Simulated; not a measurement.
**Two runs on C₂H₈N₂O₂W**

System: C₂H₈N₂O₂W (W(NH)2(OMe)2).
Method of run A: RKS PBE-D4/def2-TZVP.

The geometry comes from this level: PBE-D4/def2-SVP. Text and figures count atoms from 1; the logs count them from 0 in places.

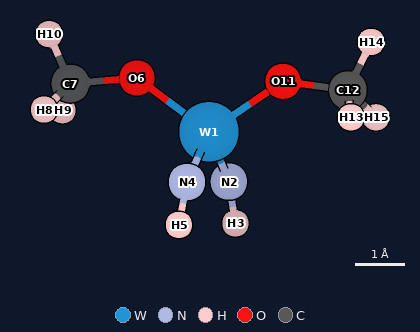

Fig. 1: The input geometry (ball-and-stick view, seen at a tilt; atoms are numbered from 1 in the order of the input). Sticks mark near contacts. Bond lengths as drawn: C–H 1.11 Å, C–O 1.40 Å, H–N 1.02 Å, N–W 1.77 Å and O–W 1.90 Å.

### Input, run A
```yaml
crystal:
  periodic: [false, false, false]
  atoms:
    - {symbol: W, position_ang: [0.145325, 0.091744, 0.161134]}
    - {symbol: N, position_ang: [-0.044736, 0.671746, 1.823944]}
    - {symbol: H, position_ang: [0.225704, 1.074779, 2.723271]}
    - {symbol: N, position_ang: [1.842100, 0.269098, -0.318037]}
    - {symbol: H, position_ang: [2.827688, 0.513205, -0.198865]}
    - {symbol: O, position_ang: [-0.934141, 1.142012, -1.002874]}
    - {symbol: C, position_ang: [-1.008257, 2.456702, -1.492743]}
    - {symbol: H, position_ang: [-0.051370, 2.765557, -1.971734]}
    - {symbol: H, position_ang: [-1.243357, 3.177729, -0.677321]}
    - {symbol: H, position_ang: [-1.816006, 2.516189, -2.253756]}
    - {symbol: O, position_ang: [-0.339049, -1.747554, 0.084220]}
    - {symbol: C, position_ang: [0.027667, -2.973563, 0.663839]}
    - {symbol: H, position_ang: [1.086795, -3.228646, 0.432724]}
    - {symbol: H, position_ang: [-0.621779, -3.777901, 0.255827]}
    - {symbol: H, position_ang: [-0.096592, -2.951097, 1.770361]}
basis:
  gaussian: {orbitals: def2-TZVP, initial_orbitals: start.molden}
hamiltonian: {xc: pbe, dispersion: d4}
scf: {omitted_lower_state_checks: [starts]}
output: {orbitals: {seedname: orbitals}}
```

Command:
```bash
dft run in.yaml --threads 4 --pin off --events-out ev --progress --plain --max-ram 8704MiB
```

Hardware: 4 threads of Arm Neoverse V2, 23 GiB of memory available, shared host.

### Output (run A)
```
Functional definition: PBE
  parameter kappa = 0.804
  parameter beta = 0.06672455060314922
  exchange = pbe_x(kappa = kappa, mu = beta*pi^2/3)
  correlation = pbe_c(beta = beta)
these checks for a lower state are left out or cut short: starts
1648 factors; their error is unknown
mean field evaluation 1: about -11101.8157 eV, gradient 1.2e1 eV
mean field evaluation 2: about -11102.0230 eV, gradient 2.0e-1 eV
mean field evaluation 4: about -11101.9859 eV, gradient 6.0e-4 eV
mean field -11101.98585514 eV, -407.9904549800 hartree, gradient 2.3e-5 eV, S^2 0.000000; 0 other end points of the search recorded, 0 dependent functions left out
reference -11101.98591172 eV, -407.9904570595 hartree; 32, 32 occupied and 242, 242 virtual orbitals, 1648 factors
Total energy: -11102.33824586 eV, -408.0034051003 hartree
Checks for a lower state left out: starts
```

The input of run B differs as follows (lines with − go, lines with + come):
```diff
+total_charge: 1
+magnetization: {spin_polarized: true, initial_magnetization: 1}
```

How does run B compare with run A?

The total energies belong to different systems, so their difference says nothing on which is more stable or more accurate. The HOMO goes from −5.72 to −11.35 eV. The LUMO goes from −1.57 to −11.08 eV. On the same kind of shared host run B took about 2.4 times as long.

### Output (run B)
```
Functional definition: PBE
  parameter kappa = 0.804
  parameter beta = 0.06672455060314922
  exchange = pbe_x(kappa = kappa, mu = beta*pi^2/3)
  correlation = pbe_c(beta = beta)
these checks for a lower state are left out or cut short: starts
1648 factors; their error is unknown
mean field evaluation 1: about -11093.2800 eV, gradient 8.6e0 eV
mean field evaluation 2: about -11093.5818 eV, gradient 5.2e-1 eV
mean field evaluation 4: about -11093.5586 eV, gradient 3.6e-1 eV
mean field evaluation 8: about -11093.5589 eV, gradient 2.0e-5 eV
mean field -11093.55893235 eV, -407.6807712794 hartree, gradient 4.5e-5 eV, S^2 0.762041; 0 other end points of the search recorded, 0 dependent functions left out
reference -11093.55898225 eV, -407.6807731135 hartree; 32, 31 occupied and 242, 243 virtual orbitals, 1648 factors
Total energy: -11093.88012602 eV, -407.6925749293 hartree
Checks for a lower state left out: starts
```

### The two runs side by side

| quantity | run A | run B |
| --- | --- | --- |
| outcome | converged | converged |
| total energy (hartree) | −408.003405 | −407.692575 |
| HOMO (eV) | −5.72 | −11.35 |
| LUMO (eV) | −1.57 | −11.08 |
| basis functions | 274 | 274 |
| ⟨S²⟩ | – | 0.762 |
| wall time (shared host) | 3.1 s | 7.5 s |
